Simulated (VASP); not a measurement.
# Adsorption sites of CO on Ag(111)

Where does CO sit on Ag(111), and how strongly does it bind?

Method: PBE; plane waves and PAW (Ag), in the first sound run; inputs show where later runs differ, in VASP 6.6.1.

## Step 1: Set-up

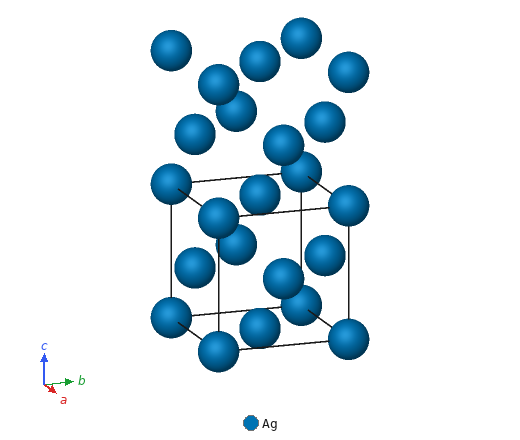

The cell as given, slightly off an axis (silver blue). 1×1×2 cells are drawn. This picture shows the conventional cell, with its axes. Some periodic images of atoms are drawn too.

Structure file:

```
Ag
1.0
     0.00000    2.04500    2.04500
     2.04500    0.00000    2.04500
     2.04500    2.04500    0.00000
Ag
1
Direct
  0.00000 0.00000 0.00000
```

## Step 2: The bulk reference, job relaxation, k-mesh 16×16×16

The bulk crystal is relaxed first, so that the slabs are cut at this functional's lattice.

The input, INCAR:

```
SYSTEM = Ag
PREC = Accurate
ENCUT = 570
EDIFF = 1E-06
NELM = 120
ISMEAR = 1
SIGMA = 0.15
LREAL = .FALSE.
ALGO = Normal
GGA = PE
NBANDS = 11
LASPH = .TRUE.
LORBIT = 11
LWAVE = .FALSE.
LCHARG = .FALSE.
KPAR = 4
IBRION = 2
NSW = 30
ISIF = 3
EDIFFG = -0.01
POTIM = 0.4
```

The input, POSCAR:

```
Ag
1.0
    0.0000000000      2.0450000000      2.0450000000
    2.0450000000      0.0000000000      2.0450000000
    2.0450000000      2.0450000000      0.0000000000
Ag
1
Direct
    0.0000000000      0.0000000000      0.0000000000
```

The input, KPOINTS:

```
Automatic mesh
0
Gamma
16 16 16
0 0 0
```

Potentials, in the order of the species: Ag (PBE family, release 64).

Launch:

```
$ mpirun -np 4 vasp_std
```

Output:

```text
[banner, memory and clock lines left out]
running    4 mpi-ranks, on    1 nodes
 distrk:  each k-point on    1 cores,    4 groups
 distr:  one band on    1 cores,    1 groups

 POSCAR found type information on POSCAR Ag
 POSCAR found :  1 types and       1 ions
 LDA part: xc-table for (Slater+PW92), standard interpolation
 POSCAR, INCAR and KPOINTS ok, starting setup
 FFT: planning ... GRIDC
 FFT: planning ... GRID_SOFT
 FFT: planning ... GRID
 WAVECAR not read
 entering main loop
       N       E                     dE             d eps       ncg     rms          rms(c)
DAV:   1     0.524531677719E+02    0.52453E+02   -0.59138E+03  3214   0.974E+02
DAV:   2    -0.222770327083E+01   -0.54681E+02   -0.51960E+02  3535   0.205E+02
DAV:   3    -0.296200200861E+01   -0.73430E+00   -0.73398E+00  3661   0.259E+01
DAV:   4    -0.296420085556E+01   -0.21988E-02   -0.21988E-02  3496   0.146E+00
DAV:   5    -0.296421858368E+01   -0.17728E-04   -0.17728E-04  3609   0.120E-01    0.519E+00
DAV:   6    -0.272085557075E+01    0.24336E+00   -0.10082E+00  3376   0.954E+00    0.336E+00
DAV:   7    -0.271261691356E+01    0.82387E-02   -0.10432E-02  3610   0.101E+00    0.189E+00
DAV:   8    -0.270971557647E+01    0.29013E-02   -0.70307E-04  3431   0.221E-01    0.835E-02
DAV:   9    -0.270972345517E+01   -0.78787E-05   -0.85194E-06  3656   0.240E-02    0.221E-02
DAV:  10    -0.270972904955E+01   -0.55944E-05   -0.40932E-06  3455   0.210E-02    0.533E-03
DAV:  11    -0.270972863497E+01    0.41458E-06   -0.88220E-08  1844   0.274E-03
   1 F= -.27097286E+01 E0= -.27095746E+01  d E =-.270973E+01
 curvature:   0.00 expect dE= 0.000E+00 dE for cont linesearch  0.000E+00
 trial: gam= 0.00000 g(F)=  0.967E-64 g(S)=  0.224E-01 ort = 0.000E+00 (trialstep = 0.100E+01)
 search vector abs. value=  0.224E-01
 bond charge predicted
       N       E                     dE             d eps       ncg     rms          rms(c)
DAV:   1    -0.310111241397E+01   -0.39138E+00   -0.64538E+00  3337   0.277E+01    0.426E+00
DAV:   2    -0.273102911917E+01    0.37008E+00   -0.13311E+00  3304   0.110E+01    0.146E+00
DAV:   3    -0.272032865310E+01    0.10700E-01   -0.28174E-02  3643   0.151E+00    0.102E+00
DAV:   4    -0.271789181121E+01    0.24368E-02   -0.28722E-03  3343   0.497E-01    0.679E-02
DAV:   5    -0.271787057303E+01    0.21238E-04   -0.26557E-04  3561   0.130E-01    0.189E-02
DAV:   6    -0.271787567650E+01   -0.51035E-05   -0.62998E-06  3414   0.279E-02    0.203E-03
DAV:   7    -0.271787567691E+01   -0.40745E-09   -0.29738E-07  1838   0.476E-03
   2 F= -.27178757E+01 E0= -.27177614E+01  d E =-.814704E-02
 trial-energy change:   -0.008147  1 .order   -0.008681   -0.022362    0.005000
 step:   0.7984(harm=  0.8173)  dis= 0.00000  next Energy=    -2.718384 (dE=-0.866E-02)
 bond charge predicted
       N       E                     dE             d eps       ncg     rms          rms(c)
DAV:   1    -0.273444699764E+01   -0.16571E-01   -0.26132E-01  3343   0.546E+00    0.827E-01
DAV:   2    -0.271873029759E+01    0.15717E-01   -0.65566E-02  3307   0.239E+00    0.242E-01
DAV:   3    -0.271844642529E+01    0.28387E-03   -0.52077E-04  3610   0.202E-01    0.161E-01
DAV:   4    -0.271837153304E+01    0.74892E-04   -0.12339E-04  3367   0.870E-02    0.109E-02
DAV:   5    -0.271837131665E+01    0.21639E-06   -0.76275E-07  3453   0.761E-03
   3 F= -.27183713E+01 E0= -.27182382E+01  d E =-.864268E-02
 curvature:  -0.40 expect dE=-0.362E-05 dE for cont linesearch -0.362E-05
 trial: gam= 0.00000 g(F)=  0.302E-62 g(S)=  0.896E-05 ort =-0.448E-03 (trialstep = 0.960E+00)
 search vector abs. value=  0.896E-05
 reached required accuracy - stopping structural energy minimisation
```

Wall time 7.2 s (4 MPI ranks of Intel Xeon 6975P-C (Granite Rapids), shared host); peak memory 0.62 GiB.

The logs omit lines about the potential files and the build; timing stands in the text.

OUTCAR, selected parts (step 2):

```text
ion  position               nearest neighbor table
   1  0.000  0.000  0.000-

  LATTYP: Found a face centered cubic cell.
 ALAT       =     4.0900000000

 Subroutine GETGRP returns: Found 48 space group operations
 (whereof 48 operations were pure point group operations)

The static configuration has the point symmetry O_h .

 Found    145 irreducible k-points:

   k-points           NKPTS =    145   k-points in BZ     NKDIM =    145   number of bands    NBANDS=     11

   dimension x,y,z NGX =    24 NGY =   24 NGZ =   24
   dimension x,y,z NGXF=    48 NGYF=   48 NGZF=   48

   ENCUT  =  570.0 eV  41.89 Ry    6.47 a.u.   5.63  5.63  5.63*2*pi/ulx,y,z

   NELECT =      11.0000    total number of electrons

 k-points in reciprocal lattice and weights: Automatic mesh
   0.00000000  0.00000000  0.00000000       0.000
   0.06250000  0.00000000  0.00000000       0.002
   0.12500000  0.00000000  0.00000000       0.002
   0.18750000  0.00000000  0.00000000       0.002
   0.25000000  0.00000000  0.00000000       0.002
   0.31250000  0.00000000  0.00000000       0.002
   0.37500000  0.00000000  0.00000000       0.002
   0.43750000  0.00000000  0.00000000       0.002
   0.50000000  0.00000000  0.00000000       0.001
[...]
-0.31250000  0.50000000  0.18750000       0.003
  -0.25000000  0.50000000  0.25000000       0.001

 average (electrostatic) potential at core
       1 -71.2489

 E-fermi :   7.7932

 k-point     1 :       0.0000    0.0000    0.0000
  band No.  band energies     occupation
    ...
      2       3.1873      2.00000
      3       3.1873      2.00000
      4       3.1873      2.00000
      5       4.1442      2.00000
      6       4.1442      2.00000
      7      23.7632      0.00000
      8      27.0838      0.00000
      9      27.0838      0.00000
     10      27.0838      0.00000
     11      31.7871      0.00000

 k-point     2 :       0.0625    0.0000    0.0000
  band No.  band energies     occupation
    ...
      2       3.1616      2.00000
      3       3.2188      2.00000
      4       3.2188      2.00000
      5       4.1324      2.00000
      6       4.1324      2.00000
      7      23.7631      0.00000
      8      26.0636      0.00000
      9      27.1157      0.00000
     10      27.1157      0.00000
     11      31.7197      0.00000

 k-point     3 :       0.1250    0.0000    0.0000
  band No.  band energies     occupation
    ...
      2       3.1083      2.00000
      3       3.2971      2.00000
      4       3.2971      2.00000
      5       4.1133      2.00000
      6       4.1133      2.00000
      7      23.1141      0.00000
      8      24.7572      0.00000
      9      27.1767      0.00000
     10      27.1767      0.00000
     11      30.7735      0.00000

  Total       -0.0087971     -0.0087971     -0.0087971      0.0000000      0.0000000     -0.0000000
  in kB       -0.7914359     -0.7914359     -0.7914359      0.0000000      0.0000000     -0.0000000
  external PRESSURE =      -0.7914359 kB  Pullay stress =       0.0000000 kB

  energy-cutoff  :      570.00
  volume of cell :       17.81
      direct lattice vectors                 reciprocal lattice vectors
    -0.000000000  2.072693442  2.072693442    -0.241232007  0.241232007  0.241232007
     2.072693442  0.000000000  2.072693442     0.241232007 -0.241232007  0.241232007
     2.072693442  2.072693442 -0.000000000     0.241232007  0.241232007 -0.241232007

 POSITION                                       TOTAL-FORCE (eV/Angst)
 -----------------------------------------------------------------------------------
      0.00000      0.00000      0.00000        -0.000000      0.000000      0.000000
 -----------------------------------------------------------------------------------
    total drift:                                0.000000      0.000000     -0.000000

  FREE ENERGIE OF THE ION-ELECTRON SYSTEM (eV)
  ---------------------------------------------------
  free  energy   TOTEN  =        -2.7183713166 eV

  energy  without entropy=       -2.7179718748  energy(sigma->0) =       -2.71823817

 reached required accuracy - stopping structural energy minimisation

 total charge
# of ion       s       p       d       tot
------------------------------------------
    1        0.408   0.272   9.158   9.838

[... 3 further parts left out ...]
```

This run has no spin polarisation. Its electron count is odd, so without a moment it is a metal by construction. The run keeps the 48 symmetry operations of its start, so it cannot find a distortion of lower symmetry.

The steps of the relaxation:

```
step  energy less that of the first step (eV)  largest force (eV/Å)  pressure (GPa)  volume (Å³)
   1                                   0.0000                0.0000            4.12        17.10
   2                                  -0.0081                0.0000           -0.88        17.99
   3                                  -0.0086                0.0000           -0.08        17.81
```

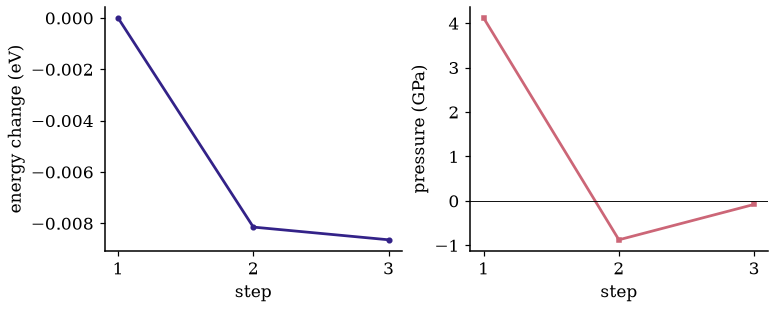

Energy and pressure along the relaxation.

```
conventional cell, symmetrised  before  after  change
                         a (Å)   4.090  4.145  +1.4 %
                         b (Å)   4.090  4.145  +1.4 %
                         c (Å)   4.090  4.145  +1.4 %
              volume (Å³/atom)   17.10  17.81  +4.1 %
```

Final coordinates:

```xyz
1
Lattice="0.0000 2.0727 2.0727 2.0727 0.0000 2.0727 2.0727 2.0727 0.0000" Properties=species:S:1:pos:R:3 pbc="T T T"
Ag    0.0000    0.0000    0.0000
```

This step gave:

```
electronic cycles       : 23
electrons               : 11
free energy (TOTEN)     : -2.718 eV
energy at zero smearing : -2.718 eV
Fermi energy            : 7.793 eV
metallic                : yes
```

The run ended after 3 ionic steps, 0.009 eV below its first step, once forces and stress met EDIFFG = -0.01.

Energy at zero smearing: -2.71824 eV.

## Step 3: The bulk reference, job self-consistent run, k-mesh 19×19×19

The input, INCAR:

```
SYSTEM = Ag
PREC = Normal
ENCUT = 440
EDIFF = 1E-06
NELM = 120
ISMEAR = 1
SIGMA = 0.15
LREAL = .FALSE.
ALGO = Fast
GGA = PE
NBANDS = 11
LASPH = .TRUE.
LORBIT = 11
LWAVE = .FALSE.
LCHARG = .FALSE.
KPAR = 4
```

The input, POSCAR:

```
Ag
1.0
    0.0000000000      2.0726934424      2.0726934424
    2.0726934424      0.0000000000      2.0726934424
    2.0726934424      2.0726934424      0.0000000000
Ag
1
Direct
    0.0000000000      0.0000000000      0.0000000000
```

The input, KPOINTS:

```
Automatic mesh
0
Gamma
19 19 19
0 0 0
```

Launch:

```
$ mpirun -np 4 vasp_std
```

Output:

```text
[... set-up lines as in an earlier step ...]
 entering main loop
       N       E                     dE             d eps       ncg     rms          rms(c)
DAV:   1     0.441467212869E+02    0.44147E+02   -0.50234E+03  5000   0.781E+02
DAV:   2    -0.237293985021E+01   -0.46520E+02   -0.44270E+02  5473   0.182E+02
DAV:   3    -0.295562676359E+01   -0.58269E+00   -0.58224E+00  5490   0.222E+01
DAV:   4    -0.295727436198E+01   -0.16476E-02   -0.16475E-02  5329   0.124E+00
[...]
RMM:  10    -0.271423087250E+01   -0.22691E-05   -0.17367E-05  5353   0.344E-02    0.193E-02
RMM:  11    -0.271423193445E+01   -0.10620E-05   -0.47908E-06  4556   0.153E-02    0.582E-03
RMM:  12    -0.271423203134E+01   -0.96887E-07   -0.31044E-07  3556   0.475E-03
   1 F= -.27142320E+01 E0= -.27140365E+01  d E =-.586571E-03
```

Wall time 2.4 s (4 MPI ranks); peak memory 0.49 GiB.

Parts of OUTCAR (step 3):

```text
  Total        0.0208269      0.0208269      0.0208269      0.0000000      0.0000000      0.0000000
  in kB        1.8736966      1.8736966      1.8736966      0.0000000      0.0000000      0.0000000
  external PRESSURE =       1.8736966 kB  Pullay stress =       0.0000000 kB

 POSITION                                       TOTAL-FORCE (eV/Angst)
 -----------------------------------------------------------------------------------
      0.00000      0.00000      0.00000        -0.000000     -0.000000      0.000000
 -----------------------------------------------------------------------------------
    total drift:                                0.000000      0.000000      0.000000

  FREE ENERGIE OF THE ION-ELECTRON SYSTEM (eV)
  ---------------------------------------------------
  free  energy   TOTEN  =        -2.7142320313 eV

  energy  without entropy=       -2.7136454603  energy(sigma->0) =       -2.71403651

[... 3 further parts left out ...]
[key lines of the parts left out:]
E-fermi :   7.9047
```

This step gave:

| Quantity | Value |
| --- | --- |
| electronic cycles | 12 |
| free energy (TOTEN) | -2.714 eV |
| energy at zero smearing | -2.714 eV |
| Fermi energy | 7.905 eV |

Energy at zero smearing: -2.71404 eV.

The run ends at a pressure of 0.19 GPa.

(Continued in part 2 of 8.)

[Lines on the potential files, build, host, timing and source positions are cut from VASP's logs without a mark.]

[Logs are printed without paths, hosts, clocks, repeated set-up lines and the standing remarks that a program may print on its own settings, such as how far it seeks lower states.]

[Hosts, paths, dates, database ids (printed as entryN), source tags and the programs' standing remarks are cut or masked in the printed files.]

[Runs that stopped without an error message from VASP are left out.]

[In band tables of VASP the shares of atoms and orbitals are scaled to a sum of 1 inside the atoms' spheres.]
